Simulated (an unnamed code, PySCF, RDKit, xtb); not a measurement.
# Which structure has the formula C4H9Al?

Only the formula C4H9Al is given. Aim: find the structure of lowest free energy at 298.15 K, then its properties.

The funnel: GFN2-xTB relaxations, single points with a density functional, relaxations at PBE0-D3(BJ)/def2-SVP, harmonic vibrations, and a last energy at a higher level. All values are calculated.

7 further runs of the same task are left out: 7 set aside as unsound or not needed.

**1. Candidates**

All bonding patterns within simple valence rules are listed by program: one Lewis structure each, at most two rings and one unusual centre or charged pair. O–O, O–halogen and N–halogen bonds and N–N–N chains are not drawn. That gives 93 candidates.

c004 C=C[C@H](C)[AlH2]; c010 [CH][CH2][AlH][CH2]C (triplet); c013 [CH3][AlH][CH]1CC1; c016 C[C]C[CH2][AlH2]; c050 C[C@@H]1C[CH2][AlH]1; c055 CCC[CH2][Al]; c077 CC[C][AlH][CH3]; c097 CCC[C][AlH2] (triplet); c101 [CH3][Al]1[CH2]C[CH2]1; c103 C[C][AlH][CH2]C; c107 [CH]C(C)[CH2][AlH2]; c114 C[C@@H]1C[C@@H]1[AlH2]; c115 [CH3][Al+][C-](C)C; c136 CC[C@H](C)[Al]; c141 C=[CH][Al]([CH3])[CH3]; c155 C=[CH][AlH][CH2]C; c160 CC[C@@H]1[CH2][AlH]1; c161 C[C][C@H](C)[AlH2] (triplet); c183 [CH]C[CH2][AlH][CH3] (triplet); c189 C[C](C)(C)[Al] (triplet); c196 C/C=[C](\C)[AlH2]; c198 C=C[CH2][AlH][CH3]; c231 C[C]1([AlH2])CC1; c237 [CH]CC[CH2][AlH2]; c258 [CH][AlH][CH2]CC (triplet); c261 CC/C=[CH]\[AlH2]; c269 [CH]C(C)[CH2][AlH2] (triplet); c280 [CH]C[CH2][AlH][CH3]; c285 C[C](C)(C)[Al]; c293 C=C(C)[CH2][AlH2]; c323 C[C]C[CH2][AlH2] (triplet); c333 CC[C][CH2][AlH2] (triplet); c334 [CH]C[C@H](C)[AlH2]; c349 C[C][C@H](C)[AlH2]; c368 [CH2+][Al-]1([CH3])[CH2][CH2]1; c382 C[C][CH2][AlH][CH3] (triplet); c392 C[C@@H]1[AlH][C@@H]1C; c395 [CH2-][Al+][CH](C)C; c407 CC(C)=[CH][AlH2]; c418 CC(C)[CH2][Al]; and 53 more.

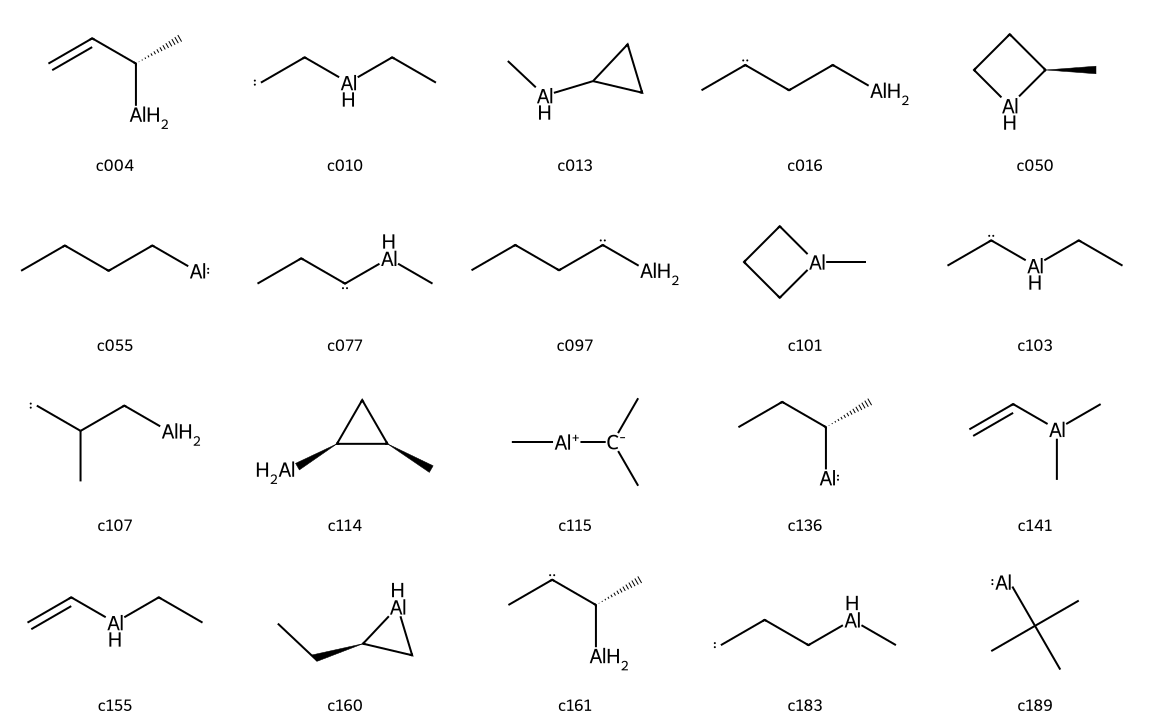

Structural formulas of the candidates (the first 20).

Candidates are built by distance geometry, with a force field where one applies, in up to four conformers (letters a to d).

**2. First filter: tight binding**

All 157 starts are relaxed the same way. One of them, c189a (enumerated, embedded by distance geometry and UFF), in full:

Contents of start.xyz:

```xyz
14
c189a
C     -0.724369     1.446706     0.262863
C     -0.156644     0.212622    -0.374742
C      1.107820     0.535175    -1.221242
C     -1.191776    -0.455962    -1.282247
Al     0.367840    -1.118619     1.090180
H     -1.032558     2.167555    -0.537536
H      0.037741     1.944483     0.905599
H     -1.630769     1.250379     0.863718
H      1.532724    -0.357876    -1.653170
H      1.884244     1.003417    -0.554654
H      0.879328     1.275108    -1.968127
H     -0.789795    -1.399372    -1.746284
H     -2.094377    -0.707252    -0.694800
H     -1.470544     0.252287    -2.101914
```

The run is started by

```sh
xtb start.xyz --gfn 2 --opt --uhf 2
```

The log of the run, cut to the lines that bear on the results:

```text
* xtb version 6.7.1
[...]
          :  # basis functions                  35          :
[...]
          :  # electrons                        28          :
[...]
          :  Hamiltonian                  GFN2-xTB          :
[...]
          :  net charge                          0          :
          :  unpaired electrons                  2          :
[...]
   *** convergence criteria satisfied after 17 iterations ***
[...]
   *** GEOMETRY OPTIMIZATION CONVERGED AFTER 6 ITERATIONS ***
[...]
   *** convergence criteria satisfied after 3 iterations ***
[...]
         ::                     SUMMARY                     ::
         :::::::::::::::::::::::::::::::::::::::::::::::::::::
         :: total energy             -14.033384907165 Eh    ::
         :: gradient norm              0.000464224828 Eh/a0 ::
         :: HOMO-LUMO gap              0.000037010020 eV    ::
         ::.................................................::
         :: SCC energy               -14.231028985192 Eh    ::
         :: -> isotropic ES            0.008260674416 Eh    ::
         :: -> anisotropic ES          0.004121061531 Eh    ::
         :: -> anisotropic XC          0.007725841072 Eh    ::
         :: -> dispersion             -0.009413536885 Eh    ::
         :: repulsion energy           0.197644078027 Eh    ::
         :: add. restraining           0.000000000000 Eh    ::
         :: total charge               0.000000000000 e     ::
         :::::::::::::::::::::::::::::::::::::::::::::::::::::
[...]
        15        0.5002           -0.2071462              -5.6367 (HOMO)
        16        0.4998           -0.2071449              -5.6367 (LUMO)
[...]
          | TOTAL ENERGY              -14.033384907165 Eh   |
          | GRADIENT NORM               0.000464224828 Eh/α |
          | HOMO-LUMO GAP               0.000037010020 eV   |
           -------------------------------------------------
[...]
```

**3. Distinct minima at GFN2-xTB**

157 of the 157 relaxations converged; 26 ended on a minimum already found. 131 distinct structures remain, the lowest 22 here:

```tsv
label	start	SMILES after	spin	energy (kcal/mol)	note
c755a	drawn	CC(C)=[CH][AlH2]	singlet	0.0	bonds changed
c114a	drawn	C[C@@H]1C[C@@H]1[AlH2]	singlet	0.3	
c874b	drawn	[AlH2][CH]1CCC1	singlet	1.0	
c953a	drawn	C[C@H]1C[C@@H]1[AlH2]	singlet	2.2	
c874a	drawn	[AlH2][CH]1CCC1	singlet	2.2	
c685b	drawn	[AlH2][CH2]C1CC1	singlet	2.3	
c658a	drawn	C1C[CH2][AlH][CH2]1	singlet	3.1	
c474a	drawn	C/C=[C](/C)[AlH2]	singlet	3.1	
c621a	drawn	C/C=C\[CH2][AlH2]	singlet	3.3	
c293b	drawn	C=C(C)[CH2][AlH2]	singlet	3.6	
c196a	drawn	C/C=[C](\C)[AlH2]	singlet	4.1	
c293a	drawn	C=C(C)[CH2][AlH2]	singlet	4.1	
c016a	drawn	C[C]1([AlH2])CC1	singlet	4.2	bonds changed
c107a	drawn	C=C(C)[CH2][AlH2]	singlet	4.3	bonds changed
c595a	drawn	[CH3][CH2][CH][CH][AlH2] ‡	singlet	5.1	bonds changed
c261a	drawn	CC/C=[CH]\[AlH2]	singlet	5.1	
c595b	drawn	[CH3][CH2][CH][CH][AlH2] ‡	singlet	5.1	bonds changed
c231a	drawn	C[C]1([AlH2])CC1	singlet	5.4	
c935a	drawn	CC/C=[CH]/[AlH2]	singlet	5.7	
c685a	drawn	[AlH2][CH2]C1CC1	singlet	5.8	
c999a	drawn	C/C=C/[CH2][AlH2]	singlet	5.9	
c836a	drawn	C=[C]([AlH2])CC	singlet	6.3
```

‡ marks the bonded skeleton alone, with all bonds drawn single: no Lewis structure was assigned that passes a check against the bond lengths.

GFN2-xTB has no spin polarisation, so it can't rank spin states and is rough for open shells.

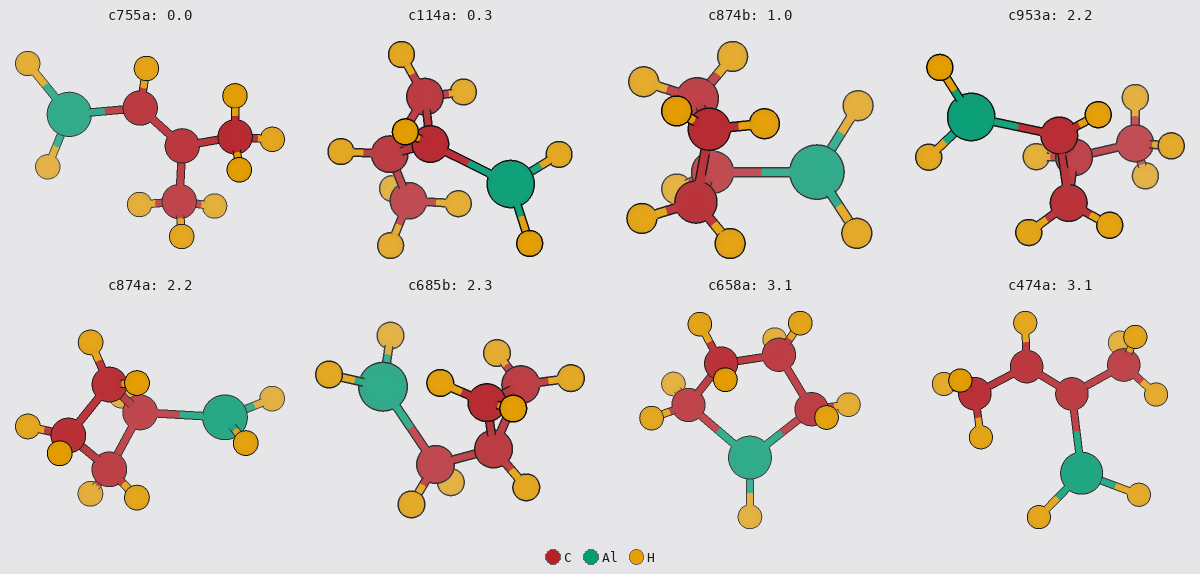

The 8 lowest minima that did not fall apart, with their GFN2-xTB energies in kcal/mol.

**4. Second filter: single points**

A choice of the minima (the low ones first, few conformers of a pattern, up to a cap) and the lowest that fell apart get a single point at r2SCAN-D4/def2-SVP on the tight-binding geometry, and one at HF/STO-3G for comparison. The lowest singlets are also tried as triplets at the same geometry (label ending in t). Within 40 kcal/mol but not screened, among others: c107a, c231a, c935a, c685a, c999a, c836a, c791a, c467b, c004a, c004b and 28 more. The first, c755a:

Contents of input.yaml:

```yaml
basis:
  gaussian: {orbitals: def2-SVP}
crystal:
  periodic: [false, false, false]
  atoms:
    - symbol: C
      position_ang: [-1.270586, 0.270003, -0.306275]
    - symbol: C
      position_ang: [-0.148911, 0.899042, -0.687050]
    - symbol: C
      position_ang: [-0.022274, 2.389953, -0.808431]
    - symbol: C
      position_ang: [1.092617, 0.131803, -1.027159]
    - symbol: Al
      position_ang: [-1.572709, -1.665323, -0.114093]
    - symbol: H
      position_ang: [-2.125923, 0.919956, -0.078139]
    - symbol: H
      position_ang: [0.768328, 2.754670, -0.152489]
    - symbol: H
      position_ang: [-0.950641, 2.892418, -0.548049]
    - symbol: H
      position_ang: [0.248123, 2.662098, -1.828837]
    - symbol: H
      position_ang: [0.908858, -0.937689, -0.908613]
    - symbol: H
      position_ang: [1.916163, 0.428296, -0.377594]
    - symbol: H
      position_ang: [1.395075, 0.331865, -2.055156]
    - symbol: H
      position_ang: [-0.518207, -2.797683, -0.270545]
    - symbol: H
      position_ang: [-2.986489, -2.201052, 0.241224]
hamiltonian: {xc: {name: r2SCAN}, dispersion: d4}
scf: {lower_state_search: "off"}
```

The run is started by

```sh
dft run input.yaml --threads 2 --pin off --max-ram 4350MiB --events-out events.jsonl --progress --plain --runs-dir runs
```

The log of the run, cut to the lines that bear on the results:

```text
Warning: RAYON_NUM_THREADS=2 ignored (pool sized by the plan → 2); use --threads N
Functional definition: r2SCAN
  name "r2SCAN"
[...]
1347 factors; their error is unknown
[...]
mean field -10882.14456510 eV, -399.9114365848 hartree, gradient 7.9e-6 eV, S^2 0.000000; 0 other end points of the search recorded, 0 dependent functions left out
reference -10882.14457833 eV, -399.9114370710 hartree; 23, 23 occupied and 96, 96 virtual orbitals, 1347 factors
Total energy: -10882.21766254 eV, -399.9141228662 hartree
Checks for a lower state left out: stability, starts, cluster_reference, orbital_swaps, neighbouring_geometries, increment
```

Wall time 1.3 s (2 threads of Intel Xeon Platinum 8488C (Sapphire Rapids), shared host); peak memory 0.15 GiB.

Relative energies in kcal/mol, each column from its lowest structure that stays in one piece:

```tsv
label	SMILES	spin	GFN2-xTB	HF/STO-3G	r2SCAN-D4/def2-SVP
c658a	C1C[CH2][AlH][CH2]1	singlet	3.1	0.0	0.0
c755a	CC(C)=[CH][AlH2]	singlet	0.0	43.2	13.4
c196a	C/C=[C](\C)[AlH2]	singlet	4.1	47.5	17.2
c293a	C=C(C)[CH2][AlH2]	singlet	4.1	46.5	17.9
c595b	[CH3][CH2][CH][CH][AlH2] ‡	singlet	5.1	46.7	18.8
c595a	[CH3][CH2][CH][CH][AlH2] ‡	singlet	5.1	46.9	19.0
c293b	C=C(C)[CH2][AlH2]	singlet	3.6	50.7	19.5
c261a	CC/C=[CH]\[AlH2]	singlet	5.1	47.6	19.7
c474a	C/C=[C](/C)[AlH2]	singlet	3.1	47.8	19.7
c621a	C/C=C\[CH2][AlH2]	singlet	3.3	55.6	21.3
c953a	C[C@H]1C[C@@H]1[AlH2]	singlet	2.2	42.8	22.3
c114a	C[C@@H]1C[C@@H]1[AlH2]	singlet	0.3	45.2	24.5
c016a	C[C]1([AlH2])CC1	singlet	4.2	44.9	24.6
c685b	[AlH2][CH2]C1CC1	singlet	2.3	48.5	28.2
c874a	[AlH2][CH]1CCC1	singlet	2.2	31.9	28.5
c874b	[AlH2][CH]1CCC1	singlet	1.0	39.8	31.9
c658at	C1C[CH2][AlH][CH2]1	triplet	–	–	92.9
c755at	CC(C)=[CH][AlH2]	triplet	–	–	93.7
c196at	C/C=[C](\C)[AlH2]	triplet	–	–	99.0
```

‡ marks the bonded skeleton alone, with all bonds drawn single: no Lewis structure was assigned that passes a check against the bond lengths.

Measured from c658a, GFN2-xTB misplaces c874b by 34 kcal/mol against r2SCAN-D4/def2-SVP, so minima dropped on its energies alone could hide the lowest isomer.

**5. Third filter: density-functional geometries**

6 candidates are relaxed at PBE0-D3(BJ)/def2-SVP (chosen among the lowest in one piece). The first, c658a:

Contents of input.yaml:

```yaml
crystal:
  periodic: [false, false, false]
  atoms:
    - {symbol: C, position_ang: [-1.070189, 0.397268, 0.172110]}
    - {symbol: C, position_ang: [-0.246139, 1.568345, -0.387428]}
    - {symbol: C, position_ang: [1.160064, 1.093227, -0.817223]}
    - {symbol: C, position_ang: [-1.259059, -0.700456, -0.898942]}
    - {symbol: Al, position_ang: [0.591404, -0.631876, -1.648938]}
    - {symbol: H, position_ang: [-2.032429, 0.768527, 0.537526]}
    - {symbol: H, position_ang: [-0.531793, -0.021405, 1.028253]}
    - {symbol: H, position_ang: [-0.187270, 2.364977, 0.359888]}
    - {symbol: H, position_ang: [-0.773354, 1.970823, -1.257844]}
    - {symbol: H, position_ang: [1.646176, 1.868049, -1.418995]}
    - {symbol: H, position_ang: [1.785296, 0.983055, 0.079424]}
    - {symbol: H, position_ang: [1.343466, -1.604248, -2.577728]}
    - {symbol: H, position_ang: [-1.636474, -1.615290, -0.430713]}
    - {symbol: H, position_ang: [-2.045856, -0.381754, -1.596127]}
basis:
  gaussian: {orbitals: def2-SVP}
hamiltonian: {xc: {name: PBE0}, dispersion: d3bj}
scf: {lower_state_search: off}
relax: {f_tol: 0.003}
```

The run is started by

```sh
dft run input.yaml --threads 2 --pin off --max-ram 4350MiB --events-out events.jsonl --progress --plain --runs-dir runs
```

The log of the run, cut to the lines that bear on the results:

```text
Warning: RAYON_NUM_THREADS=2 ignored (pool sized by the plan → 2); use --threads N
[...]
Functional definition: PBE0
  name "PBE0"
[...]
1325 factors; integrals over basis functions are off by at most 3.0e-4 eV
[...]
mean field -10877.91670840 eV, -399.7560657170 hartree, gradient 2.7e-6 eV, S^2 0.000000; 0 other end points of the search recorded, 0 dependent functions left out
[...]
Atom 10 at     1.796617     0.904112    -0.002109 Å, force     0.000205    -0.000266     0.000113 eV/Å
Atom 11 at     1.370066    -1.638587    -2.609395 Å, force     0.000029    -0.000031    -0.000006 eV/Å
Atom 12 at    -1.557552    -1.653300    -0.433086 Å, force    -0.000379     0.000247     0.000014 eV/Å
Atom 13 at    -1.955301    -0.434809    -1.641118 Å, force     0.000010     0.000040    -0.000365 eV/Å
Dipole moment:    -0.015163     0.019596     0.018718 e Å
Checks for a lower state left out: stability, starts, cluster_reference, orbital_swaps, neighbouring_geometries, increment
```

Wall time 22 s (2 threads of Intel Xeon Platinum 8488C (Sapphire Rapids), shared host); peak memory 0.27 GiB.

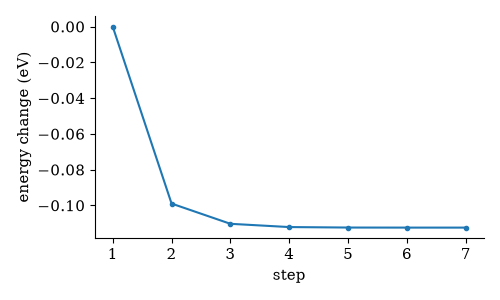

Energy along the run, all evaluated steps.

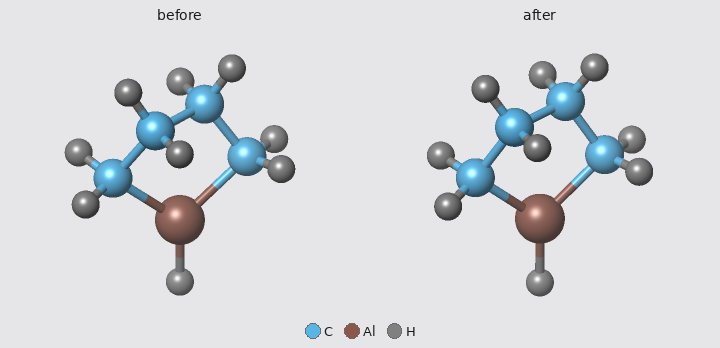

Before and after, at one scale.

After the run. Bond lengths: C1–C2 1.538 Å, C2–C3 1.541 Å, C1–C4 1.541 Å, C3–Al5 1.969 Å, C4–Al5 1.969 Å, C1–H6 1.104 Å, C1–H7 1.106 Å, C2–H8 1.104 Å, C2–H9 1.106 Å, C3–H10 1.101 Å, C3–H11 1.108 Å, Al5–H12 1.593 Å, C4–H13 1.101 Å, C4–H14 1.108 Å. Some angles: C1–C2–C3 111.2°, C2–C1–C4 111.2°, C2–C3–Al5 100.6°, C1–C4–Al5 100.6°, C3–Al5–C4 96.4°, C1–C2–H8 110.0°, C1–C2–H9 108.3°, C3–C2–H8 112.2°, C3–C2–H9 109.2°, C2–C1–H6 110.0°.

(Part 1 of 3 ends here.)
